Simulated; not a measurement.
# The potential step between two gates: 1T-GeClI under 1T-ZrS2, AB

Two oppositely charged gates put a neutral stack in a displacement field D. The voltage between them is D/ε₀ times an electrical distance, shorter than the real one because the stack screens.

How it was computed: unnamed code, plane waves with PAW datasets (the program's set soft_2), PBEsol-D3(BJ); isolated slab, charged sheets 4.5 Å from the outer atoms behind model barriers, atoms held. Voltages count from the uncharged case.

```tsv
run	D/ε₀ (V/nm)	step in an electron's potential, upper less lower gate (eV)
run 1	0.000	0.000
run 2	0.543	0.441
run 3	1.086	0.883
run 4	2.171	1.767
run 5	4.343	?
```

Q: Estimate the withheld value from the rows shown.

A least-squares line through the 4 rows shown has slope 0.8140 and intercept −0.0005; no row lies more than 0.001 eV off it. The size of the slope, 0.814 nm, is the electrical distance; the sheets are 1.802 nm apart, and screening reaches beyond the outer atoms. At 4.343 it gives 0.8140 × 4.343 + (−0.0005) = 3.535 eV, beyond the rows fitted. Rounding and scatter of the rows alone allow about ±0.003 eV there.

The run itself gives 3.536 eV: a miss of +0.001 eV, or 0.0 % of the value. Screening stays linear to within 1 % over this range.

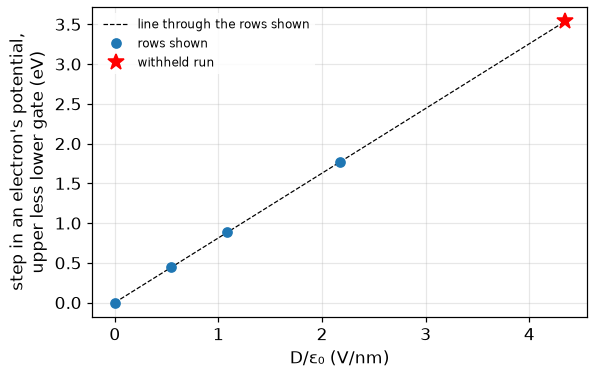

The fit and the withheld run.

Caveats: The gates are model sheets, not atoms. Spin-orbit coupling is left out, which changes the bands of elements this heavy.

Wall times in the study that this comes from, which may hold more runs than are used here (PBEsol-D3(BJ), ZrGeS2ICl, 6 atoms, cutoff 420 eV), all on 4 threads of AMD EPYC 7R43 (Zen 3), shared host:

| run | k-mesh | runs | wall time |
| --- | --- | --- | --- |
| cell relaxation | 12×12×1 | 1 | 2.2 min |
| SCF, bands and DOS | 24×24×1 | 3 | 96 s to 2 min each |
| SCF and bands | 24×24×1 | 2 | 1.8 to 1.9 min each |

[Logs are printed without paths, hosts, clocks, repeated set-up lines and the standing remarks that a program may print on its own settings, such as how far it seeks lower states.]
